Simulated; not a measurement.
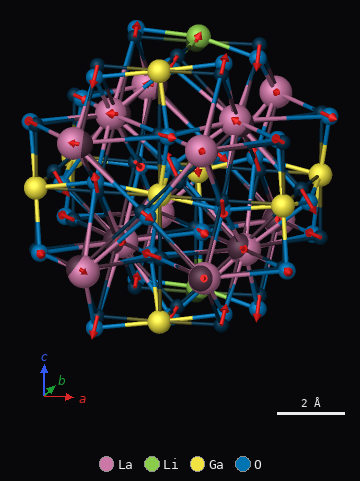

A relaxation of a defect cell of composition La8LiGa7O23. The starting structure is drawn faded, the final one solid; red arrows show the displacements, 2 times their true length.

The picture is a ball-and-stick view of the atoms within 5.0 Å of the atom that moves most (axes of the cell of the calculation), seen slightly off an axis.

The calculation used DFT, PBEsol, PAW, plane waves. Set-up: plane-wave cutoff 420 eV; k-point mesh 1 × 1 × 1; mesh shifted by (0.25, 0.25, 0.25); no spin polarisation; atoms relaxed in a fixed cell; force threshold 0.03 eV/Å; at most 80 steps.

Which element moves most?

Answer. Oxygen: up to 0.52 Å, against 0.22 Å for lanthanum.

What happened in the run?

Answer. After 10 accepted moves (11 points after the start) the energy has fallen by 3.895 eV per cell of the calculation. Largest force component: 4 eV/Å at the start, 0.021 eV/Å at the end. The line search rejected the trial step at point 9 of the run, counted from 0. An O atom moves most: 0.52 Å roughly along [−1 0 2]. By element the largest moves are O 0.52 Å, La 0.22 Å, Ga 0.20 Å, Li 0.19 Å. The cell stays as it was. Some distances before and after: La–O 2.714 → 3.330 Å, La–O 2.691 → 3.294 Å, La–O 2.766 → 3.310 Å, La–O 2.743 → 3.284 Å. Among the angles between lasting bonds that change: Ga–O–Ga 177.3° → 147.2°, Ga–O–Ga 177.5° → 148.1°, Li–O–Ga 179.0° → 153.6°. Cost: 21 s on 8 threads of Intel(R) Xeon(R) 6975P-C, peak memory 1 GiB.

Limits of the set-up: the periodic images lie only 7.7 Å apart, so the values are limited by the cell's size.
